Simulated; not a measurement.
# Mg3ZrN: one candidate of a structure search

The task: take a trial cell of Mg3ZrN to zero force and stress.

Method: DFT PBE, scalar-relativistic, plane waves, PAW.

## (1) The starting structure

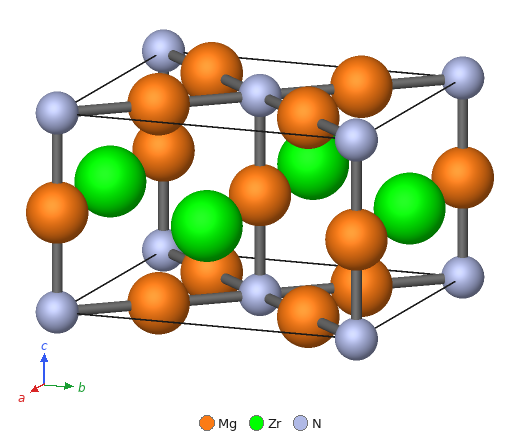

The starting structure, seen slightly off an axis (magnesium orange, zirconium green, nitrogen light blue). Atoms on the faces are drawn again on the opposite ones. The cell drawn here is the conventional one.

As a file:

```xyz
5
Lattice="2.7270 -3.0211 0.0000 2.7270 3.0211 0.0000 0.0000 0.0000 3.8416" Properties=species:S:1:pos:R:3 pbc="T T T"
Mg    0.0000    0.0000    1.9208
Mg    1.3635    1.5105    0.0000
Mg    1.3635   -1.5105    0.0000
Zr    2.7270    0.0000    1.9208
N     0.0000    0.0000    0.0000
```

A structure generator made this guess: species swapped into a database cell of NaIO3 (Cmmm, No. 65), with N on the Na sites, Zr on the I sites and Mg on the O sites. Lengths come from tabulated atomic sizes and are only a guess.

## (2) A first look at the guess

File input.yaml:

```yaml
crystal:
  lattice:
    - [2.72703567, -3.0210812, 0.0]
    - [2.72703567, 3.0210812, 0.0]
    - [0.0, 0.0, 3.84156347]
  atoms:
    - { symbol: Mg, position: [0.0, 0.0, 0.5] }
    - { symbol: Mg, position: [0.0, 0.5, 0.0] }
    - { symbol: Mg, position: [0.5, 0.0, 0.0] }
    - { symbol: Zr, position: [0.5, 0.5, 0.5] }
    - { symbol: "N", position: [0.0, 0.0, 0.0] }
basis:
  ecutwfc: 420
kpoints:
  mp_grid: { grid: [4, 4, 4] }
hamiltonian:
  xc: pbe
scf:
  occupations: { method: gaussian, width: 0.1 }
  lower_state_search: "off"
output:
  forces: true
  stress: true
  eigenvalues: true
```

Started as:

```console
dft run input.yaml --threads 1 --pin off --max-ram 2560MiB --backend cpu --events-out ev --progress --plain --runs-dir out
```

The program printed, cut to the lines that bear on the results:

```text
Warning: RAYON_NUM_THREADS=1 ignored (pool sized by the plan → 1); use --threads N
[...]
Pseudopotentials: kind: paw
Pseudopotential: Mg, paw, valence charge 10, recommended cutoff 420 eV (normal), Mg.paw
Pseudopotential: Zr, paw, valence charge 12, recommended cutoff 420 eV (normal), Zr.paw
Pseudopotential: N, paw, valence charge 5, recommended cutoff 420 eV (normal), N.paw
Functional definition: PBE
[...]
Crystal: 5 atoms, lattice volume = 63.298 Å³
Basis set: ecut = 420 eV, 1239 PW (Γ), exchange–correlation on 60×60×54 points (8 copies of the dense FFT grid, shifted against one another)
Bands: 29, of which v1, the nominal top of the filled ones, is band 24 counted from 1 (23 counted from 0)
Symmetry: 8 space group operations
Space group: Cmmm (ITA 65), of the structure as read, at distance tolerance 4.0e-5 Å
k-points: 21 of 64
[...]
SCF iter   1: F=—  HF=-10335.702578 eV  |F-HF|=—  |Δ(HF+E_count)|=         —  Δρ=8.70e-3  dr2=6.25e-2  ethr=1.77e-3  ⟨swp⟩=5.3  Hψ=2455  notcnv=0
[...]
SCF iter   7: F=-10335.692580 eV  HF=-10335.692580 eV  |F-HF|=1.48e-9  |Δ(HF+E_count)|=   1.30e-7  Δρ=3.45e-6  dr2=7.70e-9  ethr=2.13e-10  ⟨swp⟩=6.1  Hψ=2304  notcnv=0
[...]
SCF converged after 7 iterations
Free energy (F): -10335.692580 eV
[...]
E sigma→0 (E₀):  -10335.680444 eV
Entropy (-TS):   -0.024272 eV (-4.854 meV/atom)
Fermi energy:    13.243056 eV
[...]
--- Forces (eV/Å), atoms counted from 1 ---
  atom   1  Mg     0.00000000     0.00000000     0.00000000
  atom   2  Mg    -0.00000000    -0.00000000     0.00000000
  atom   3  Mg    -0.00000000     0.00000000     0.00000000
  atom   4  Zr    -0.00000000     0.00000000     0.00000000
  atom   5  N      0.00000000    -0.00000000     0.00000000
[...]
--- Stress (GPa, compression-positive) ---
       49.073772      -0.000000      -0.000000
       -0.000000      36.846868       0.000000
       -0.000000       0.000000      49.069574
  P = ⅓ Tr σ = 44.9967 GPa (449.967 kbar)
--- Band table (eV; the first three rows and the last of 21) ---
[...]
```

Run time: 2.5 s. Hardware: 1 thread of Arm Neoverse V1, shared host; peak memory 0.33 GiB.

From the probe: pressure 45.0 GPa, largest force 0.00 eV/Å, gap on this mesh none (metal). A cheap, loose relaxation comes first.

## (3) Coarse relaxation

Changes to input.yaml since step 2:

```diff
@@ -24 +24,6 @@
   eigenvalues: true
+relax:
+  adjacent_minimum: "off"
+  f_tol: 0.04
+  max_steps: 70
+  cell: { stress_tol: 0.4 }
```

Started as:

```console
dft run input.yaml --threads 1 --pin off --max-ram 2560MiB --backend cpu --events-out ev --progress --plain --runs-dir out
```

The program printed:

```text
Warning: RAYON_NUM_THREADS=1 ignored (pool sized by the plan → 1); use --threads N
Engine: dft, aarch64-unknown-linux-gnu
[... 5 set-up lines as earlier in the session ...]
  parameter kappa = 0.804
  parameter beta = 0.06672455060314922
  exchange = pbe_x(kappa = kappa, mu = beta*pi^2/3)
  correlation = pbe_c(beta = beta)
Crystal: 5 atoms, lattice volume = 63.298 Å³
Basis set: ecut = 420 eV, 1239 PW (Γ), exchange–correlation on 60×60×54 points (8 copies of the dense FFT grid, shifted against one another)
Bands: 29, of which v1, the nominal top of the filled ones, is band 24 counted from 1 (23 counted from 0)
[... 2 set-up lines as earlier in the session ...]
k-points: 21 of 64
Non-local potential: Mg, projectors of the file, l = 0: 3, l = 1: 2, l = 2: 1
Non-local potential: Zr, projectors of the file, l = 0: 3, l = 1: 2, l = 2: 2, l = 3: 2
Non-local potential: N, projectors of the file, l = 0: 2, l = 1: 2, l = 2: 1
PAW form: soft (Blöchl's): semilocal exchange-correlation on the pseudo side does not see the compensation charge
PAW one-centre angular grid: Mg, 110 points (default); XC on 64 Gauss nodes
PAW one-centre angular grid: Zr, 590 points (default); XC on 64 Gauss nodes
PAW one-centre angular grid: N, 110 points (default); XC on 64 Gauss nodes
Initial density: superposition of atomic densities (neutral atoms: chi_scale 0, normalization atom), corrected by the library's trained network
Initial wavefunctions: pseudopotential atomic-orbital guess
Functional: x = pbe(κ = 0.804, μ = 0.2195149727645171), c = pbe(β = 0.06672455060314922)
SCF iter   1: F=—  HF=-10335.702578 eV  |F-HF|=—  |Δ(HF+E_count)|=         —  Δρ=8.70e-3  dr2=6.25e-2  ethr=1.77e-3  ⟨swp⟩=5.3  Hψ=2455  notcnv=0
preconditioner: auto → Kerker (q_TF=auto, 2.596 Å⁻¹)  [metal: Δε(μ)=0.090 eV  Ē_g=7.227 eV  σ=0.100 eV  W_gap=0.40  n_scr=18 (ndim 8)  ℏωp=18.1 eV  f_vac=0.000  D(μ)=4.62/eV (n_scr^D=56)]
SCF iter   2: F=—  HF=-10335.695579 eV  |F-HF|=—  |Δ(HF+E_count)|=   7.00e-3  Δρ=4.43e-3  dr2=1.91e-2  ethr=1.33e-4  ⟨swp⟩=1.1  Hψ=782  notcnv=0
SCF iter   3: F=—  HF=-10335.692987 eV  |F-HF|=—  |Δ(HF+E_count)|=   2.59e-3  Δρ=7.99e-4  dr2=5.49e-4  ethr=4.07e-5  ⟨swp⟩=2.0  Hψ=714  notcnv=0
SCF iter   4: F=—  HF=-10335.692846 eV  |F-HF|=—  |Δ(HF+E_count)|=   1.41e-4  Δρ=2.87e-4  dr2=8.75e-5  ethr=1.17e-6  ⟨swp⟩=2.0  Hψ=1086  notcnv=0
SCF iter   5: F=—  HF=-10335.692582 eV  |F-HF|=—  |Δ(HF+E_count)|=   2.64e-4  Δρ=1.04e-4  dr2=7.72e-6  ethr=1.86e-7  ⟨swp⟩=2.9  Hψ=1100  notcnv=0
SCF iter   6: F=—  HF=-10335.692581 eV  |F-HF|=—  |Δ(HF+E_count)|=   1.92e-6  Δρ=2.80e-5  dr2=3.73e-7  ethr=1.64e-8  ⟨swp⟩=2.0  Hψ=1091  notcnv=0
SCF iter   7: F=-10335.692580 eV  HF=-10335.692580 eV  |F-HF|=1.47e-9  |Δ(HF+E_count)|=   1.30e-7  Δρ=3.45e-6  dr2=7.69e-9  ethr=2.13e-10  ⟨swp⟩=6.1  Hψ=2304  notcnv=0
SCF 1 converged in 7 iterations: F = -10335.692580 eV  dr2 = 7.69e-9
relax step   1: F+E_penalty+E_count = -10335.69258038 eV  Δ(F+E_penalty+E_count) = +0.000e0 eV  max|allowed force component| = 1.026e-29 eV/Å  Δτ_max = 0.0000 Å  P = +44.997 GPa  Ω = 63.298 Å³  (7 SCF iters, dr2 threshold 1.00e-7 eV, accepted)
Crystal: 5 atoms, lattice volume = 71.181 Å³
Basis set: ecut = 420 eV, 1411 PW (Γ), exchange–correlation on 60×60×54 points (8 copies of the dense FFT grid, shifted against one another)
Initial density: handed on by an earlier stage of this run
Initial wavefunctions: those handed on with the density
iter 1 solved again at ethr=2.29e-4 eV; its pass at ethr=3.10e-3 eV (dr2=1.08e-1 eV) is discarded
SCF iter   1: F=—  HF=-10337.401900 eV  |F-HF|=—  |Δ(HF+E_count)|=         —  Δρ=1.07e-2  dr2=1.08e-1  ethr=2.29e-4  ⟨swp⟩=1.6  Hψ=2992  notcnv=0
preconditioner: auto → Kerker (q_TF=auto, 2.546 Å⁻¹)  [metal: Δε(μ)=0.059 eV  Ē_g=6.598 eV  σ=0.100 eV  W_gap=0.32  n_scr=18 (ndim 8)  ℏωp=17.0 eV  f_vac=0.000  D(μ)=3.57/eV (n_scr^D=30)]
SCF iter   2: F=—  HF=-10337.378661 eV  |F-HF|=—  |Δ(HF+E_count)|=   2.32e-2  Δρ=5.58e-3  dr2=3.76e-2  ethr=2.29e-4  ⟨swp⟩=1.8  Hψ=627  notcnv=0
SCF iter   3: F=—  HF=-10337.366772 eV  |F-HF|=—  |Δ(HF+E_count)|=   1.19e-2  Δρ=1.37e-3  dr2=2.76e-3  ethr=7.99e-5  ⟨swp⟩=2.0  Hψ=793  notcnv=0
SCF iter   4: F=—  HF=-10337.366128 eV  |F-HF|=—  |Δ(HF+E_count)|=   6.44e-4  Δρ=3.60e-4  dr2=1.10e-4  ethr=5.88e-6  ⟨swp⟩=2.0  Hψ=689  notcnv=0
SCF iter   5: F=—  HF=-10337.365755 eV  |F-HF|=—  |Δ(HF+E_count)|=   3.73e-4  Δρ=1.32e-4  dr2=1.69e-5  ethr=2.34e-7  ⟨swp⟩=2.0  Hψ=772  notcnv=0
SCF iter   6: F=-10337.365751 eV  HF=-10337.365751 eV  |F-HF|=1.87e-7  |Δ(HF+E_count)|=   3.72e-6  Δρ=1.79e-5  dr2=2.60e-7  ethr=1.06e-9  ⟨swp⟩=4.7  Hψ=2789  notcnv=0
SCF 2 converged in 6 iterations: F = -10337.365751 eV  dr2 = 2.60e-7
relax step   2: F+E_penalty+E_count = -10337.36575089 eV  Δ(F+E_penalty+E_count) = -1.673e0 eV  max|allowed force component| = 8.569e-29 eV/Å  Δτ_max = 0.0000 Å  P = +23.326 GPa  Ω = 71.181 Å³  energy of the carried Pulay correction = -6.439e-3 eV  (6 SCF iters, dr2 threshold 5.00e-7 eV, accepted)
Crystal: 5 atoms, lattice volume = 79.054 Å³
Basis set: ecut = 420 eV, 1525 PW (Γ), exchange–correlation on 60×60×54 points (8 copies of the dense FFT grid, shifted against one another)
iter 1 solved again at ethr=1.15e-4 eV; its pass at ethr=3.10e-3 eV (dr2=5.39e-2 eV) is discarded
SCF iter   1: F=—  HF=-10338.201533 eV  |F-HF|=—  |Δ(HF+E_count)|=         —  Δρ=7.53e-3  dr2=5.42e-2  ethr=1.15e-4  ⟨swp⟩=1.7  Hψ=2937  notcnv=0
preconditioner: auto → Kerker (q_TF=auto, 2.502 Å⁻¹)  [metal: Δε(μ)=0.078 eV  Ē_g=6.120 eV  σ=0.100 eV  W_gap=0.38  n_scr=22 (ndim 8)  ℏωp=16.2 eV  f_vac=0.000  D(μ)=3.08/eV (n_scr^D=26)]
SCF iter   2: F=—  HF=-10338.189514 eV  |F-HF|=—  |Δ(HF+E_count)|=   1.20e-2  Δρ=3.90e-3  dr2=1.90e-2  ethr=1.15e-4  ⟨swp⟩=1.8  Hψ=629  notcnv=0
SCF iter   3: F=—  HF=-10338.183524 eV  |F-HF|=—  |Δ(HF+E_count)|=   5.99e-3  Δρ=9.49e-4  dr2=1.68e-3  ethr=4.05e-5  ⟨swp⟩=2.0  Hψ=766  notcnv=0
SCF iter   4: F=—  HF=-10338.183138 eV  |F-HF|=—  |Δ(HF+E_count)|=   3.86e-4  Δρ=2.55e-4  dr2=5.35e-5  ethr=3.58e-6  ⟨swp⟩=2.0  Hψ=690  notcnv=0
SCF iter   5: F=—  HF=-10338.182723 eV  |F-HF|=—  |Δ(HF+E_count)|=   4.16e-4  Δρ=8.70e-5  dr2=7.18e-6  ethr=1.14e-7  ⟨swp⟩=2.0  Hψ=861  notcnv=0
SCF iter   6: F=—  HF=-10338.182721 eV  |F-HF|=—  |Δ(HF+E_count)|=   1.83e-6  Δρ=2.26e-5  dr2=5.48e-7  ethr=1.53e-8  ⟨swp⟩=2.0  Hψ=1056  notcnv=0
SCF iter   7: F=-10338.182721 eV  HF=-10338.182721 eV  |F-HF|=6.17e-9  |Δ(HF+E_count)|=   9.21e-8  Δρ=4.72e-6  dr2=1.46e-8  ethr=1.06e-9  ⟨swp⟩=5.1  Hψ=2293  notcnv=0
SCF 3 converged in 7 iterations: F = -10338.182721 eV  dr2 = 1.46e-8
relax step   3: F+E_penalty+E_count = -10338.18272086 eV  Δ(F+E_penalty+E_count) = -8.170e-1 eV  max|allowed force component| = 4.039e-29 eV/Å  Δτ_max = 0.0000 Å  P = +9.269 GPa  Ω = 79.054 Å³  energy of the carried Pulay correction = -1.215e-2 eV  (7 SCF iters, dr2 threshold 5.00e-7 eV, accepted)
[... 12 lines left out ...]
relax step   4: F+E_penalty+E_count = -10338.42006448 eV  Δ(F+E_penalty+E_count) = -2.373e-1 eV  max|allowed force component| = 1.263e-29 eV/Å  Δτ_max = 0.0000 Å  P = +1.725 GPa  Ω = 85.004 Å³  energy of the carried Pulay correction = -1.604e-2 eV  (6 SCF iters, dr2 threshold 5.00e-7 eV, accepted)
[... 12 lines left out ...]
relax step   5: F+E_penalty+E_count = -10338.43284472 eV  Δ(F+E_penalty+E_count) = -1.278e-2 eV  max|allowed force component| = 1.507e-29 eV/Å  Δτ_max = 0.0000 Å  P = +0.066 GPa  Ω = 86.557 Å³  energy of the carried Pulay correction = -1.702e-2 eV  (6 SCF iters, dr2 threshold 5.00e-7 eV, accepted)
[... 12 lines left out ...]
relax step   6: F+E_penalty+E_count = -10338.43693129 eV  Δ(F+E_penalty+E_count) = -4.087e-3 eV  max|allowed force component| = 4.528e-29 eV/Å  Δτ_max = 0.0000 Å  P = -0.098 GPa  Ω = 86.668 Å³  energy of the carried Pulay correction = -1.713e-2 eV  (6 SCF iters, dr2 threshold 5.00e-7 eV, accepted)
[... 11 lines left out ...]
relax step   7: F+E_penalty+E_count = -10338.52955504 eV  Δ(F+E_penalty+E_count) = -9.262e-2 eV  max|allowed force component| = 8.094e-29 eV/Å  Δτ_max = 0.0000 Å  P = +1.129 GPa  Ω = 86.668 Å³  stress off target by 1.66e0 GPa  SCF on the basis re-selected at this cell (its energy is not comparable with the rows above)  (6 SCF iters)
[... 13 lines left out ...]
relax step   8: F+E_penalty+E_count = -10338.53671490 eV  Δ(F+E_penalty+E_count) = -7.160e-3 eV  max|allowed force component| = 7.415e-30 eV/Å  Δτ_max = 0.0000 Å  P = +0.057 GPa  Ω = 87.877 Å³  energy of the carried Pulay correction = -8.382e-4 eV  (6 SCF iters, dr2 threshold 5.00e-7 eV, accepted)
iter 1 solved again at ethr=2.66e-8 eV; its pass at ethr=3.10e-3 eV (dr2=1.25e-5 eV) is discarded
SCF iter   1: F=—  HF=-10338.537785 eV  |F-HF|=—  |Δ(HF+E_count)|=         —  Δρ=6.56e-5  dr2=5.33e-7  ethr=2.66e-8  ⟨swp⟩=3.8  Hψ=4145  notcnv=0
preconditioner: auto → Resta (q_TF=auto, 2.458 Å⁻¹)  ε∞=8.3  [insulator: Δε(μ)=0.267 eV  Ē_g=5.684 eV  σ=0.100 eV  W_gap=0.82  n_scr=26 (ndim 8)  ℏωp=15.3 eV  f_vac=0.000  D(μ)=2.55/eV (n_scr^D=18)  ε∞_Penn≈8.3]
SCF iter   2: F=—  HF=-10338.537612 eV  |F-HF|=—  |Δ(HF+E_count)|=   1.74e-4  Δρ=3.24e-5  dr2=7.03e-8  ethr=1.13e-9  ⟨swp⟩=2.0  Hψ=1124  notcnv=0
SCF iter   3: F=—  HF=-10338.537613 eV  |F-HF|=—  |Δ(HF+E_count)|=   1.72e-6  Δρ=7.74e-6  dr2=4.58e-9  ethr=1.50e-10  ⟨swp⟩=2.0  Hψ=760  notcnv=0
iter 4 did not close the SCF: its close was put off for the readings that it lacked (scf_convergence_deferred on its scf_iter line)
SCF iter   4: F=-10338.537614 eV  HF=-10338.537614 eV  |F-HF|=8.55e-11  |Δ(HF+E_count)|=   9.20e-8  Δρ=4.72e-7  dr2=1.02e-10  ethr=9.73e-12  ⟨swp⟩=2.0  Hψ=775  notcnv=0
iter 5 did not close the SCF: its close was put off for the readings that it lacked (scf_convergence_deferred on its scf_iter line)
SCF iter   5: F=-10338.537614 eV  HF=-10338.537614 eV  |F-HF|=3.64e-12  |Δ(HF+E_count)|=  1.07e-10  Δρ=8.87e-8  dr2=6.53e-12  ethr=1.00e-12  ⟨swp⟩=1.9  Hψ=666  notcnv=0
SCF iter   6: F=-10338.537614 eV  HF=-10338.537614 eV  |F-HF|=1.82e-12  |Δ(HF+E_count)|=    0.00e0  Δρ=2.79e-8  dr2=9.63e-13  ethr=1.00e-12  ⟨swp⟩=2.0  Hψ=1523  notcnv=0
SCF 9 converged in 6 iterations: F = -10338.537614 eV  dr2 = 9.63e-13
relax step   9: F+E_penalty+E_count = -10338.53761354 eV  Δ(F+E_penalty+E_count) = -8.986e-4 eV  max|allowed force component| = 8.046e-30 eV/Å  Δτ_max = 0.0000 Å  P = +0.060 GPa  Ω = 87.877 Å³  stress off target by 2.43e-1 GPa  SCF on the basis re-selected at this cell (its energy is not comparable with the rows above)  (6 SCF iters)
basis re-selected at this cell: Δ(F+E_penalty+E_count) = -8.986e-4 eV, ΔP = +0.002 GPa vs the last step (what re-selecting the basis moved, of the pressure what is left beyond the Pulay correction that the steps carried, after the strain that the cell walked since its last selection, with what the two solves' SCF thresholds leave and, on support functions, any second-order correction that the steps lacked; it is no measure of the basis error at this ecutwfc). This SCF's stress stands 2.43e-1 GPa from its target on what of the cell is left free (relax.cell.stress_tol is 4.00e-1 GPa) and its largest allowed force component is 8.05e-30 eV/Å (relax.f_tol is 4.00e-2 eV/Å): within both
SCF converged after 6 iterations
Free energy (F): -10338.537614 eV
Harris-Foulkes:  -10338.537614 eV  (|F-HF|=1.82e-12)
Internal energy: -10338.524856 eV  (E = F + TS)
E sigma→0 (E₀):  -10338.531235 eV
Entropy (-TS):   -0.012758 eV (-2.552 meV/atom)
Fermi energy:    8.944902 eV
--- Per-component energies (eV) ---
  E_band       = -1113.212521
  E_kinetic    = 685.881245
  E_local      = -5487.755241  (includes V_loc(G=0)·N_el)
  E_nonlocal   = 413.436936
  E_hartree    = 1916.758708
  E_xc         = -307.518554
  E_vxc        = -377.922102  (∫ρ·V_xc dr)
  E_paw        = -3956.708129  (= ΣΔE_a)
  E_vpaw       = -180.370823  (= ΣTr[D̂ρ^β])
  E_aug_tail   = 0.000094  (compensation charges beyond the density's cutoff)
  E_ewald      = -3602.619914
  E_smearing   = -0.012758  (= −TS)
  E_closure    = -0.000000  (closes the sum)
  Σ components = -10338.537614   (vs F -10338.537614, Δ=0.00e0)
--- Forces (eV/Å), atoms counted from 1 ---
  atom   1  Mg     0.00000000     0.00000000     0.00000000
  atom   2  Mg    -0.00000000     0.00000000     0.00000000
  atom   3  Mg     0.00000000     0.00000000     0.00000000
  atom   4  Zr     0.00000000    -0.00000000     0.00000000
  atom   5  N      0.00000000     0.00000000     0.00000000
  max |Σ_I F_I| component: 1.26e-29 eV/Å
--- Stress (GPa, compression-positive) ---
       -0.107718       0.000000      -0.000000
        0.000000       0.044078       0.000000
       -0.000000       0.000000       0.242542
  P = ⅓ Tr σ = 0.0596 GPa (0.596 kbar)
--- Band table (eV; the first three rows and the last of 21) ---
  k-point 0: bands = ["-66.2814", "-66.2787", "-66.2660", "-40.5301", "-33.0644", "-33.0623", "-33.0621", "-33.0584", "-33.0487", "-33.0483", "-32.9834", "-32.9833", "-32.9679", "-18.5536", "-18.5533", "-18.5471", "-5.1577", "4.0143", "5.4115", "5.4132", "5.4301", "7.2988", "7.3311", "9.5305", "9.5505", "9.5516", "12.2430", "12.2541", "12.3189"]
  k-point 1: bands = ["-66.2812", "-66.2787", "-66.2661", "-40.5299", "-33.0633", "-33.0619", "-33.0616", "-33.0585", "-33.0484", "-33.0480", "-32.9841", "-32.9840", "-32.9692", "-18.5572", "-18.5531", "-18.5528", "-5.0894", "3.5854", "5.4143", "5.4150", "5.7974", "7.5088", "7.9946", "9.4326", "9.4371", "9.6225", "11.0570", "11.8969", "11.9011"]
  k-point 2: bands = ["-66.2811", "-66.2787", "-66.2663", "-40.5297", "-33.0623", "-33.0614", "-33.0612", "-33.0586", "-33.0481", "-33.0477", "-32.9848", "-32.9847", "-32.9705", "-18.5672", "-18.5527", "-18.5524", "-5.0187", "3.1870", "5.4143", "5.4146", "6.6589", "7.7588", "7.9774", "9.3756", "9.3852", "9.7210", "10.3903", "11.4728", "11.4732"]
  k-point 20: bands = ["-66.2799", "-66.2799", "-66.2662", "-40.5287", "-33.0715", "-33.0675", "-33.0675", "-33.0494", "-33.0414", "-33.0411", "-33.0087", "-32.9735", "-32.9610", "-18.5670", "-18.5668", "-18.5623", "-4.8195", "4.3294", "4.3435", "4.3485", "8.0402", "8.0504", "8.0615", "9.1181", "9.1266", "9.1381", "9.7411", "10.4803", "10.5266"]
--- Relaxed structure (7 steps of the walk, 7 accepted, 2 SCFs on fresh bases) ---
  F+E_penalty+E_count = -10338.53761354 eV   max|allowed force component| = 8.046e-30 eV/Å   (the final SCF, on the basis selected at the relaxed cell)
  cell:  # Å, volume = 87.8773 Å³
    - [3.154445609943053, -3.1497262144776434, -3.2494472948937235e-17]
    - [3.154445609943053, 3.1497262144776434, 3.2494472948937235e-17]
    - [2.413393335193533e-33, 4.131950516839484e-17, 4.422326349301544]
  atoms:
    - { symbol: Mg, position: [3.851859888774472e-34, 3.851859888774472e-34, 0.5] }
    - { symbol: Mg, position: [2.409800134236133e-35, 0.5, 0.0] }
    - { symbol: Mg, position: [0.5, 2.409800134236133e-35, 0.0] }
    - { symbol: Zr, position: [0.5, 0.5, 0.5] }
    - { symbol: N, position: [-2.0332746352887475e-36, 7.090826984351802e-37, -2.3182538441796384e-69] }
```

Wall time 26 s (1 thread of Arm Neoverse V1, shared host); peak memory 0.36 GiB.

The steps of the relaxation:

| step | energy from step 1 (eV/cell) | largest force component (eV/Å) | pressure (GPa) | volume (Å³) |
| --- | --- | --- | --- | --- |
| 1 | 0.0000 | 0.0000 | 45.00 | 63.30 |
| 2 | -1.6732 | 0.0000 | 23.33 | 71.18 |
| 3 | -2.4901 | 0.0000 | 9.27 | 79.05 |
| 4 | -2.7275 | 0.0000 | 1.73 | 85.00 |
| 5 | -2.7403 | 0.0000 | 0.07 | 86.56 |
| 6 | -2.7444 | 0.0000 | -0.10 | 86.67 |
| 7 | -2.8370 | 0.0000 | 1.13 | 86.67 |
| 8 | -2.8441 | 0.0000 | 0.06 | 87.88 |
| 9 | -2.8450 | 0.0000 | 0.06 | 87.88 |

Step 1 is the start. Steps 7, 9 each repeat the geometry before them on a plane-wave basis chosen anew, so the energy can jump there without any move.

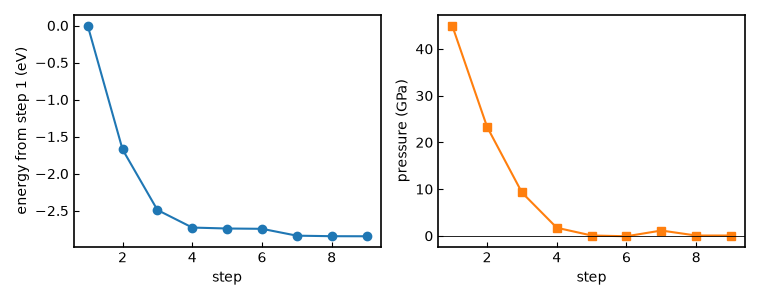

Energy and pressure along the relaxation.

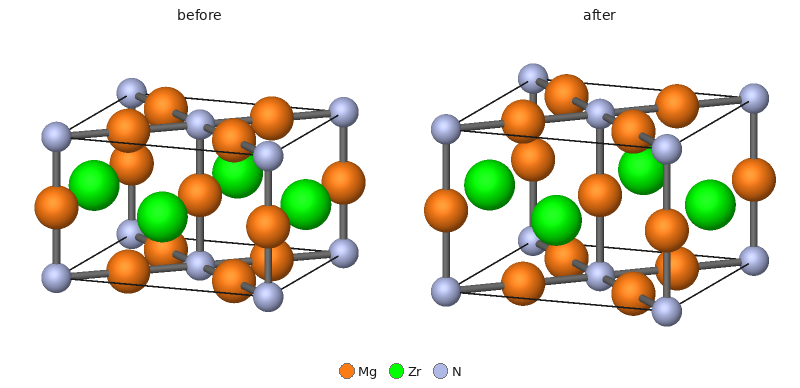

The structure before (left) and after (right) the relaxation, drawn at the same scale.

Lengths and angles in the start's conventional setting:

|  | before | after | change |
| --- | --- | --- | --- |
| a (Å) | 5.454 | 6.309 | +15.7 % |
| b (Å) | 6.042 | 6.299 | +4.3 % |
| c (Å) | 3.842 | 4.422 | +15.1 % |
| volume (Å³/atom) | 12.66 | 17.58 | +38.8 % |
| shortest distance (Å) | 1.921 | 2.211 | +15.1 % |
| space group (0.01 Å) | Cmmm | Cmmm | same |

The run keeps the 8 symmetry operations of the start, so it could not have lowered the symmetry.

[end of part 1 of 2]
